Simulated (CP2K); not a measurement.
# SO2F2 (sulfuryl fluoride) at GFN1-xTB

Aim: the vertical singlet–triplet gap of SO2F2 (sulfuryl fluoride) at GFN1-xTB, from 2 runs. 

Program for the calculation: CP2K 2026.2.

7 further runs of the same task are left out: 4 that didn't finish, 3 set aside as unsound or not needed.

### 1 The structure to begin with

SO2F2: 5 atoms, total charge 0, spin state singlet. SMILES: `O=S(=O)(F)F`. The coordinates come from a PBE0-D4/def2-TZVP relaxation.

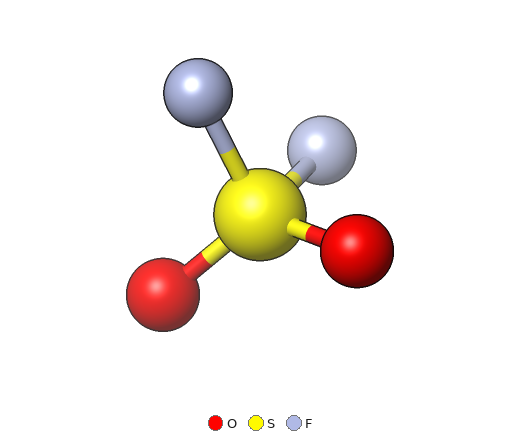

Viewed from a chosen angle; oxygen red, sulfur yellow, fluorine light blue.

### 2 A single-point energy at GFN1-xTB

qs.inp

```
&FORCE_EVAL
    METHOD Quickstep
    &DFT
        &QS
            METHOD XTB
            EPS_DEFAULT 1.0E-10
            &XTB
                GFN_TYPE 1
                CHECK_ATOMIC_CHARGES F
            &END XTB
        &END QS
        &POISSON
            PERIODIC NONE
            POISSON_SOLVER ANALYTIC
        &END POISSON
        &SCF
            SCF_GUESS ATOMIC
            EPS_SCF 1.0E-07
            MAX_SCF 50
            &OT
                MINIMIZER DIIS
                PRECONDITIONER FULL_ALL
            &END OT
            &OUTER_SCF
                EPS_SCF 1.0E-07
                MAX_SCF 10
            &END OUTER_SCF
        &END SCF
        &PRINT
            &MOMENTS
                PERIODIC F
                REFERENCE COM
                MAX_MOMENT 1
            &END MOMENTS
            &MO_CUBES
                NLUMO 3
                NHOMO -1
                WRITE_CUBE F
            &END MO_CUBES
            &HIRSHFELD OFF
            &END HIRSHFELD
        &END PRINT
    &END DFT
    &SUBSYS
        &CELL
            ABC 18.3 18.2 18.3
            PERIODIC NONE
        &END CELL
        &COORD
            O      8.767450     8.691100    10.279550
            S      9.226550     8.745300     8.953750
            O     10.285250     7.980000     8.439150
            F      8.014750     8.574600     8.020450
            F      9.484250    10.220000     8.596450
        &END COORD
    &END SUBSYS
&END FORCE_EVAL

&GLOBAL
    PROJECT_NAME qs
    RUN_TYPE ENERGY
    PRINT_LEVEL MEDIUM
&END GLOBAL
```

Started as:

```
OMP_NUM_THREADS=1 cp2k.psmp qs.inp > qs.out
```

Standard output:

```text
CP2K| version string:                                       CP2K version 2026.2
[...]
 GLOBAL| Method name                                                        CP2K
[...]
 GLOBAL| Run type                                                         ENERGY
[...]
                             - Atoms:                                          5
[...]
                             - Spherical basis functions:                     25
[...]
 Number of electrons:                                                         32
[...]
     1 OT DIIS     0.15E+00    0.0     0.66932019       -21.7818183229 -2.18E+01
[...]
    12 OT DIIS     0.15E+00    0.0     0.00000007       -23.2559387541 -5.86E-13
  *** SCF run converged in    12 steps ***
[...]
 TB_DIPOLE| Moment [Debye]         -0.30941950       0.42276215      -0.41892977
 TB_DIPOLE| Derivative [a.u.]       0.00000000       0.00000000       0.00000000
[...]
 ENERGY| Total FORCE_EVAL ( QS ) energy [hartree]            -23.255938754070456
[...]
```

Wall time 0.87 s (1 thread of Arm Neoverse V1, shared host).

### 3 The triplet, same level

mol.inp

```
&FORCE_EVAL
    METHOD QS
    &DFT
        MULTIPLICITY 3
        UKS T
        &QS
            METHOD XTB
            EPS_DEFAULT 1.0E-10
            &XTB
                GFN_TYPE 1
                CHECK_ATOMIC_CHARGES F
            &END XTB
        &END QS
        &POISSON
            PERIODIC NONE
            POISSON_SOLVER ANALYTIC
        &END POISSON
        &SCF
            SCF_GUESS ATOMIC
            EPS_SCF 1.0E-07
            MAX_SCF 50
            &OT
                MINIMIZER DIIS
                PRECONDITIONER FULL_ALL
            &END OT
            &OUTER_SCF
                EPS_SCF 1.0E-07
                MAX_SCF 10
            &END OUTER_SCF
        &END SCF
        &PRINT
            &MOMENTS
                PERIODIC F
                REFERENCE COM
                MAX_MOMENT 1
            &END MOMENTS
            &MO_CUBES
                NLUMO 3
                NHOMO -1
                WRITE_CUBE F
            &END MO_CUBES
            &HIRSHFELD OFF
            &END HIRSHFELD
        &END PRINT
    &END DFT
    &SUBSYS
        &CELL
            ABC 18.3 18.2 18.3
            PERIODIC NONE
        &END CELL
        &COORD
            O      8.767450     8.691100    10.279550
            S      9.226550     8.745300     8.953750
            O     10.285250     7.980000     8.439150
            F      8.014750     8.574600     8.020450
            F      9.484250    10.220000     8.596450
        &END COORD
    &END SUBSYS
&END FORCE_EVAL

&GLOBAL
    PROJECT_NAME mol
    RUN_TYPE ENERGY
    PRINT_LEVEL MEDIUM
&END GLOBAL
```

Started as:

```
OMP_NUM_THREADS=1 cp2k.psmp mol.inp > mol.out
```

Standard output:

```text
CP2K| version string:                                       CP2K version 2026.2
[...]
 GLOBAL| Method name                                                        CP2K
[...]
 GLOBAL| Run type                                                         ENERGY
[...]
                             - Atoms:                                          5
[...]
                             - Spherical basis functions:                     25
[...]
 Number of electrons:                                                         17
[...]
     1 OT DIIS     0.15E+00    0.0     0.25942166       -21.8503854285 -2.19E+01
[...]
    30 OT DIIS     0.15E+00    0.0     0.00000009       -22.9301800343  6.69E-11
  *** SCF run converged in    30 steps ***
[...]
 TB_DIPOLE| Moment [Debye]         -0.19666649       0.26873071      -0.26608092
 TB_DIPOLE| Derivative [a.u.]       0.00000000       0.00000000       0.00000000
[...]
 ENERGY| Total FORCE_EVAL ( QS ) energy [hartree]            -22.930180034279985
[...]
```

It took 3 s on 1 thread of Arm Neoverse V1, shared host.

### 4 What came out

At GFN1-xTB:

| quantity | value |
| --- | --- |
| singlet: total energy | -23.25594 Eh |
| singlet: dipole moment (from atomic charges alone) | 0.67 D |
| singlet: HOMO energy | -16.77 eV |
| singlet: dispersion energy | -3.09 kJ/mol |
| triplet: total energy | -22.93018 Eh |
| triplet: dipole moment (from atomic charges alone) | 0.43 D |
| triplet: HOMO energy (highest over α and β) | -7.82 eV |
| triplet: dispersion energy | -3.09 kJ/mol |
| vertical energy of the triplet above the singlet | 8.864 eV |

**Reading.** The method runs without spin polarisation, so open shells lack the exchange term that lowers high spin: such gaps come out too high and can have the wrong sign. At this shape the triplet lies 8.86 eV (204 kcal/mol) above the singlet. The dipole (singlet) comes from point charges on the atoms alone, without atomic dipoles, so it is partial. The dipole (triplet) comes from point charges on the atoms alone, without atomic dipoles, so it is partial.
